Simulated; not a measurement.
# Lattice dynamics of CsI (model cell, started as zinc blende), part 2 of 3

Task: relax CsI (model cell, started as zinc blende), then find its harmonic phonons.

DFT PBEsol, scalar-relativistic, plane waves, norm-conserving pseudopotentials.

So far: Starting point; Relaxation. The relaxed cell has a = 8.541 Å (conventional setting).

The structure was built from a prototype and need not be the compound's stable phase.

## 3. Tight relaxation

Phonons need a cell at rest on their own settings, so the relaxation is repeated with tight tolerances on forces and stress on the k mesh and occupations of the first response run.

The input, input.yaml:

```yaml
crystal:
  lattice:
    - [0.0, 4.2703026678, 4.2703026678]
    - [4.2703026678, 0.0, 4.2703026678]
    - [4.2703026678, 4.2703026678, 0.0]
  atoms:
    - { symbol: Cs, position: [0.0, 0.0, 0.0] }
    - { symbol: I, position: [0.25, 0.25, 0.25] }
kpoints:
  mp_grid: { grid: [4, 4, 4] }
hamiltonian:
  xc: pbesol
  pseudopotentials: { kind: nc }
scf:
  occupations: { method: fixed }
output:
  forces: true
  stress: true
  eigenvalues: true
  write_density: true
  write_potential: true
  elf: true
  volumetric_format: npy
relax:
  adjacent_minimum: "off"
  f_tol: 0.001
  max_steps: 60
  cell: { stress_tol: 0.01 }
```

Command:

```
> dft run input.yaml --threads 4 --pin off --max-ram 7168MiB --backend cpu --events-out ev --progress --plain --runs-dir out
```

Numbers of over 12 decimals in the logs are rounded to 6 here.

The log of the run:

```text
[...]
Crystal: 2 atoms, lattice volume = 155.742 Å³
Basis set: ecut = 952.398519 eV, 10417 PW (Γ), exchange–correlation on 128×128×128 points (8 copies of the dense FFT grid, shifted against one another)
Bands: 12, of which v1, the nominal top of the filled ones, is band 8 counted from 1 (7 counted from 0)
Symmetry: 24 space group operations
[...]
k-point 7: bands = [... 4 lower, -7.2525, -0.8756, -0.7168, -0.5878, 4.5578, 4.9952, 6.3718, 6.5602]
--- Relaxed structure (3 steps of the walk, 3 accepted, 1 SCFs on fresh bases) ---
[...]
cell:  # Å, volume = 156.3636 Å³
    - [0, 4.275976, 4.275976]
    - [4.275976, 0, 4.275976]
    - [4.275976, 4.275976, 0]
  atoms:
    - { symbol: Cs, position: [0, 0, 0] }
    - { symbol: I, position: [0.25, 0.25, 0.25] }
[key lines of the parts left out:]
SCF converged after 4 iterations
Free energy (F): -991.261465 eV
Fermi energy:    -0.587807 eV
P = ⅓ Tr σ = 0.0005 GPa (0.005 kbar)
```

Elapsed: 9.9 s, on 4 threads of Intel Xeon Platinum 8488C (Sapphire Rapids), shared host; peak memory 0.7 GiB; 33 s of CPU time.

Step by step:

```csv
step,energy less that of the first step (eV),largest force component (eV/Å),pressure (GPa),volume (Å³)
1,0.0000,0.0000,0.03,155.74
2,0.0000,0.0000,0.02,155.93
3,0.0000,0.0000,0.00,156.36
4*,0.0000,0.0000,0.00,156.36
```

Relaxation steps marked * repeat the geometry before them on a plane-wave basis chosen anew for their cell, so energy and pressure can jump there.

The run keeps the 24 symmetry operations that it works with, so distortions that break them were not tested.

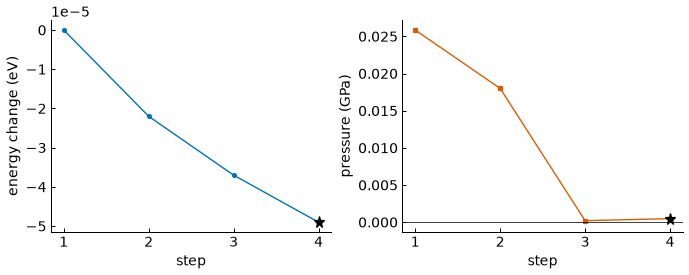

Energy and pressure along the relaxation. Stars mark steps on a basis chosen anew.

| conventional cell, symmetrised | before | after | change |
| --- | --- | --- | --- |
| a (Å) | 8.541 | 8.552 | +0.1 % |
| b (Å) | 8.541 | 8.552 | +0.1 % |
| c (Å) | 8.541 | 8.552 | +0.1 % |
| volume (Å³/atom) | 77.87 | 78.18 | +0.4 % |

Final coordinates:

```cif
data_structure
_symmetry_space_group_name_H-M 'P 1'
_symmetry_Int_Tables_number 1
_cell_length_a 6.0471
_cell_length_b 6.0471
_cell_length_c 6.0471
_cell_angle_alpha 60.000
_cell_angle_beta 60.000
_cell_angle_gamma 60.000
_cell_volume 156.36
loop_
_atom_site_label
_atom_site_type_symbol
_atom_site_fract_x
_atom_site_fract_y
_atom_site_fract_z
_atom_site_occupancy
Cs1 Cs 0.00000 0.00000 0.00000 1
I2 I 0.25000 0.25000 0.25000 1
```

This step gave:

```
pressure           : 4.80e-4 GPa
gap on the k-mesh  : 3.839 eV
volume per atom    : 78.18 Å³
direct gap on mesh : 4.011 eV
```

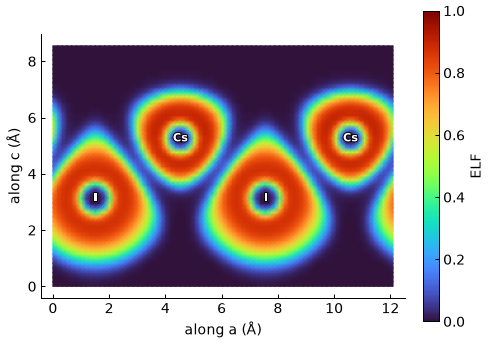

ELF in the ac plane of a cell with a along [110], b along [-110] and c along [001] of the cube at fractional y = 0.000, with atoms of Cs and I within 0.2 Å of it. It is the smooth field of the valence electrons, not physical close to the nuclei. The map starts off the cell's origin, so that atoms lie inside it.

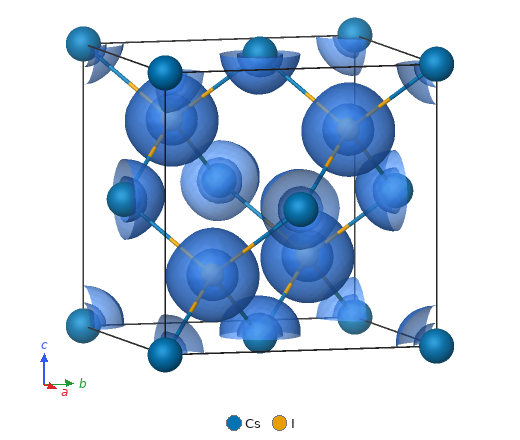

Surface of ELF = 0.82. Bonds to atoms that aren't drawn are left out.

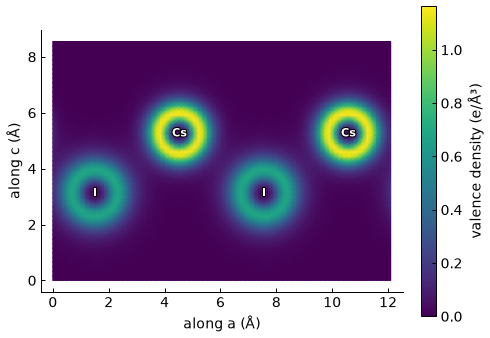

Valence density in the ac plane of a cell with a along [110], b along [-110] and c along [001] of the cube at fractional y = 0.000, with atoms of Cs and I within 0.2 Å of it. It is the smooth field of the valence electrons, not physical close to the nuclei. The map starts off the cell's origin, so that atoms lie inside it.

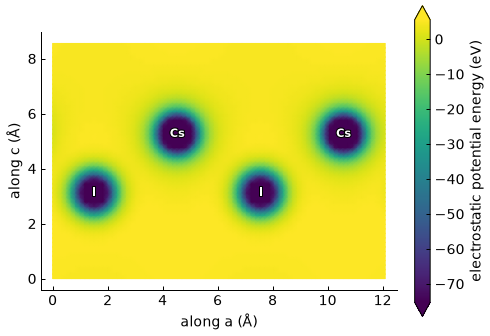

Electrostatic potential energy in the ac plane of a cell with a along [110], b along [-110] and c along [001] of the cube at fractional y = 0.000, with atoms of Cs and I within 0.2 Å of it. With pseudopotentials it is smooth inside the atoms' cores, unlike the true potential. The map starts off the cell's origin, so that atoms lie inside it.

The forces vanish by symmetry and the pressure is 0.000 GPa, within the tolerances set. The cell now holds 78.18 Å³/atom.

## 4. Modes at Γ

The zone centre comes first: it holds the modes that light can see, as far as symmetry allows. The response to a homogeneous field gives the Born charges and the dielectric tensor, and its change with displacement the Raman tensors.

input.yaml, the sections that differ from step 3:

```yaml
crystal:
  lattice:
    - [0.0, 4.2759756431, 4.2759756431]
    - [4.2759756431, 0.0, 4.2759756431]
    - [4.2759756431, 4.2759756431, 0.0]
  atoms:
    - { symbol: Cs, position: [0.0, 0.0, 0.0] }
    - { symbol: I, position: [0.25, 0.25, 0.25] }
output:
  eigenvalues: true
phonons:
  method: dfpt
  dielectric: true
  rigid_motions: translations
  raman: true
# kpoints, hamiltonian, scf: as in step 3
# relax: removed
```

The log of the run:

```text
[...]
Crystal: 2 atoms, lattice volume = 156.364 Å³
Basis set: ecut = 952.398519 eV, 10417 PW (Γ), exchange–correlation on 128×128×128 points (8 copies of the dense FFT grid, shifted against one another)
Bands: 12, of which v1, the nominal top of the filled ones, is band 8 counted from 1 (7 counted from 0)
Symmetry: 24 space group operations
k-points: 18 of 64 (irreducible under 4 space group operations, time reversal used)
[...]
SCF iter   1: F=—  HF=-991.560698 eV  |F-HF|=—  |Δ(HF+E_count)|=         —  Δρ=1.41e-2  dr2=8.19e-1  ethr=3.10e-3  ⟨swp⟩=5.3  Hψ=1281  notcnv=0  defer=8
[...]
SCF iter   8: F=-991.261465 eV  HF=-991.261465 eV  |F-HF|=2.94e-11  |Δ(HF+E_count)|=   1.90e-9  Δρ=7.87e-8  dr2=9.23e-12  ethr=1.00e-12  ⟨swp⟩=14.8  Hψ=2184  notcnv=0
SCF 1 converged in 8 iterations: F = -991.261465 eV  dr2 = 9.23e-12
NSCF: frozen V_eff on 1 k-points
DFPT response loops at Γ: preconditioner auto → none (the input reference at scf.mixing.eps_inf says where Resta's filter doesn't serve); β = 0.50; Broyden in place of MSR1
── the response to a field inside a basis, on 4×4×4 k-points: an SCF that follows is theirs, and a resumed run solves both again ──
Bands: 9, of which v1, the nominal top of the filled ones, is band 8 counted from 1 (7 counted from 0)
k-points: 10 of 64 (irreducible under 6 space group operations, time reversal used)
[...]
Eigensolver: Dense (10 Hₖ)
SCF iter   1: F=—  HF=-991.259821 eV  |F-HF|=—  |Δ(HF+E_count)|=         —  Δρ=2.90e-5  dr2=1.68e-7  ethr=1.00e-1
[...]
SCF iter   4: F=-991.259822 eV  HF=-991.259822 eV  |F-HF|=1.24e-11  |Δ(HF+E_count)|=  1.61e-11  Δρ=9.87e-8  dr2=1.40e-11  ethr=1.27e-12
SCF 1 converged in 4 iterations: F = -991.259822 eV  dr2 = 1.40e-11
[...]
SCF converged after 8 iterations
Free energy (F): -991.261465 eV
[...]
Internal energy: -991.261465 eV  (E = F + TS)
E sigma→0 (E₀):  -991.261465 eV
Fermi energy:    -0.587808 eV
[...]
--- Band table (eV; the first three rows and the last of 18) ---
  k-point 0: bands = [... 4 lower, -7.3809, -0.7595, -0.7595, -0.7595, 3.2517, 5.8050, 5.8050, 6.8651]
  k-point 1: bands = [... 4 lower, -7.3508, -0.8239, -0.7203, -0.7203, 3.9443, 5.6072, 5.6072, 6.4194]
  k-point 2: bands = [... 4 lower, -7.3228, -0.8523, -0.6823, -0.6823, 4.9844, 5.1189, 5.7467, 5.7467]
  k-point 17: bands = [... 4 lower, -7.2525, -0.8756, -0.7168, -0.5878, 4.5578, 4.9952, 6.3718, 6.5602]
--- Phonons (Γ-DFPT): 2 representative perturbations + reference, on 18 of 64 k-points (Σ response iterations 6) ---
  k mesh reduced under 4 symmetry operations, with k and −k counted as one. Each operation leaves every solved perturbation unchanged. A smaller set is not considered because the run solves the response to a homogeneous field
  ASR residual: 7.765e-5 → 0.000e0 eV/Å²; symmetrization residual: 1.265e-5 eV/Å²
  ASR residual per site (eV/Å²): 3.08e-5 7.77e-5
  Γ frequencies (cm⁻¹): 0.00 0.00 0.00 65.89 65.89 65.89
  ε∞ (high-frequency dielectric tensor):
        2.199415    -0.000000     0.000000
       -0.000000     2.199415     0.000000
        0.000000     0.000000     2.199415
  ε⁰ (static dielectric tensor: ions relaxed, cell fixed):
        3.543220    -0.000000    -0.000000
       -0.000000     3.543220     0.000000
       -0.000000     0.000000     3.543220
  ε⁰ − ε∞ (ionic part):
        1.343805    -0.000000    -0.000000
       -0.000000     1.343805     0.000000
       -0.000000     0.000000     1.343805
  softest optical mode at Γ: 65.89 cm⁻¹; the repairs (sum rule, projections) moved no ω² at Γ by more than (0.57 cm⁻¹)²
  Born effective charges Z* (e; rows j = field, columns β = displacement):
    site 0:
         1.09706    0.00000   -0.00000
        -0.00000    1.09706    0.00000
         0.00000    0.00000    1.09706
    site 1:
        -1.09706   -0.00000    0.00000
         0.00000   -1.09706   -0.00000
        -0.00000   -0.00000   -1.09706
  Z* charge neutrality: 5.090e-4 e pre-enforcement
  solved inside a basis spanned on kpoints, on 4×4×4 k-points: ε∞ is read to err by 4.0e-3, Z* by 9.8e-3 e (field_mesh: kpoints solves on kpoints); Z* is corrected for what the basis lacks
  Raman tensors (in the event stream and the table raman_tensors.tsv): an entry may err by 2.9e-3 Å², one of the second-order susceptibility by 6.5e-3 pm/V (basis, points and sum rule); their sum over the sites missed zero by 9.216e-5 Å² ahead of its enforcement
  optical modes at Γ without the LO–TO term, one row a degenerate level:
      ω (cm⁻¹)  modes    IR ((D/Å)²/amu)  static Raman (Å⁴/amu)  depolarisation
         65.89      3             1.2832                 9.3107           0.750
  optical modes at Γ + LO–TO along q̂ = [1.0000, 0.0000, 0.0000]:
      ω (cm⁻¹)  modes    IR ((D/Å)²/amu)  static Raman (Å⁴/amu)  depolarisation
         65.89      2             0.8554                 6.2071           0.750
         83.63      1             0.4277                 1.4062           0.750
  optical modes at Γ + LO–TO along q̂ = [0.0000, 1.0000, 0.0000]:
      ω (cm⁻¹)  modes    IR ((D/Å)²/amu)  static Raman (Å⁴/amu)  depolarisation
         65.89      2             0.8554                 6.2071           0.750
         83.63      1             0.4277                 1.4062           0.750
  optical modes at Γ + LO–TO along q̂ = [0.0000, 0.0000, 1.0000]:
      ω (cm⁻¹)  modes    IR ((D/Å)²/amu)  static Raman (Å⁴/amu)  depolarisation
         65.89      2             0.8554                 6.2071           0.750
         83.63      1             0.4277                 1.4062           0.750
```

It took 1.8 min on 4 threads; peak memory 1.8 GiB.

Numbers from this step:

```
sum-rule residual before enforcement                    : 7.77e-5 eV/Å²
miss of the charge sum rule                             : 5.09e-4 e
estimated error of the dielectric tensor                : 0.004030
estimated error of the Born charges                     : 0.009777 e
point group                                             : -43m
highest optical mode at the zone centre (no LO-TO term) : 65.89 cm⁻¹
lowest optical zone-centre mode                         : 65.89 cm⁻¹
mean high-frequency dielectric constant                 : 2.199
largest Born charge (third of the trace)                : 1.097 e
mean static dielectric constant                         : 3.543
top of the zone-centre spectrum with the field          : 83.63 cm⁻¹
```

Without the LO-TO term. Patterns of degenerate modes are one choice out of their space. Modes at Γ, with each element's share of the kinetic energy:

| mode | frequency (cm⁻¹) | symmetry | Cs % | I % |
| --- | --- | --- | --- | --- |
| 1 | 0.0 | acoustic | 51 | 49 |
| 2 | 0.0 | acoustic | 51 | 49 |
| 3 | 0.0 | acoustic | 51 | 49 |
| 4 | 65.9 | T2 | 49 | 51 |
| 5 | 65.9 | T2 | 49 | 51 |
| 6 | 65.9 | T2 | 49 | 51 |

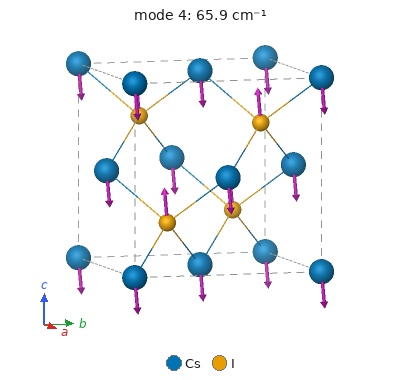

Displacement patterns of mode 4 at Γ; arrows are exaggerated. Bonds to atoms that aren't drawn are left out. Some periodic images of atoms are drawn too.

Optical modes at the zone centre, without and with the macroscopic field of the longitudinal modes; each column is sorted by frequency, so a row need not hold one and the same mode. Modes with and without the field, by row:

| rank among optical modes | no field (cm⁻¹) | q along (1, 0, 0) (cm⁻¹) |
| --- | --- | --- |
| 1 | 65.9 | 65.9 |
| 2 | 65.9 | 65.9 |
| 3 | 65.9 | 83.6 |

Born charge (rows field, columns displacement) (e), principal values of the symmetric part by kind of site:

```csv
atom,atoms with these values,low,middle,high,mean
Cs1,1,1.10,1.10,1.10,1.10
I2,1,-1.10,-1.10,-1.10,-1.10
```

In full for Cs1:

```
1.10 0.00 0.00
0.00 1.10 0.00
0.00 0.00 1.10
```

High-frequency dielectric tensor:

```
2.20 0.00 0.00
0.00 2.20 0.00
0.00 0.00 2.20
```

Static dielectric tensor (ions relaxed, fixed cell):

```
3.54 0.00 0.00
0.00 3.54 0.00
0.00 0.00 3.54
```

Transverse modes. Lines of the infrared spectrum (strongest = 100):

| position (cm⁻¹) | label | relative intensity |
| --- | --- | --- |
| 66 | T2 | 100 |

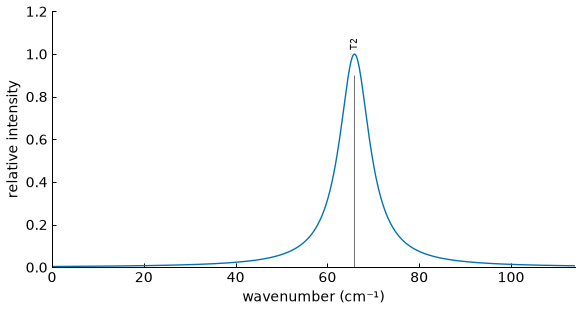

The infrared spectrum, broadened with Lorentzians of width 8 cm⁻¹; bars mark the lines.

Activity x (w_L - w)^4 (n + 1)/w, 532 nm, 300 K; modes without the macroscopic field alone. Lines of the Raman spectrum (strongest = 100):

| position (cm⁻¹) | label | relative intensity |
| --- | --- | --- |
| 66 | T2 | 100 |

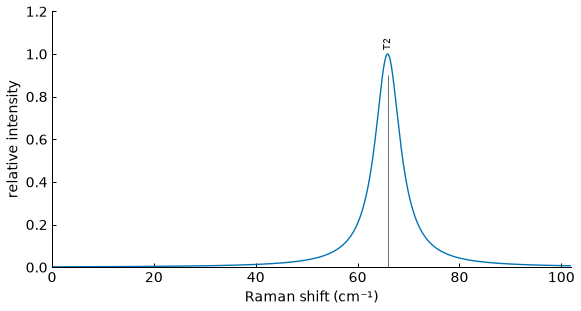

The Raman spectrum, broadened with Lorentzians of width 6 cm⁻¹; bars mark the lines.

Static second-order susceptibility (pm/V), twice the coefficient d of second-harmonic generation. Second order susceptibility, by row:

```
field along  xx  yy  zz    yz    xz    xy
          x   0   0   0  7.05     0     0
          y   0   0   0     0  7.05     0
          z   0   0   0     0     0  7.05
```

Before it was imposed, the acoustic sum rule was missed by 7.8e-5 eV/Å² and the charge sum rule by 5.1e-4 e. Small misses are needed for a sound result but don't prove that mesh and cutoff are converged. The lowest optical mode is real, 65.9 cm⁻¹.

(Part 2 of 3 ends here.)

[Logs are printed without paths, hosts, clocks, repeated set-up lines and the standing remarks that a program may print on its own settings, such as how far it seeks lower states.]

[Hosts, paths, dates, database ids (printed as entryN), source tags and the programs' standing remarks are cut or masked in the printed files.]
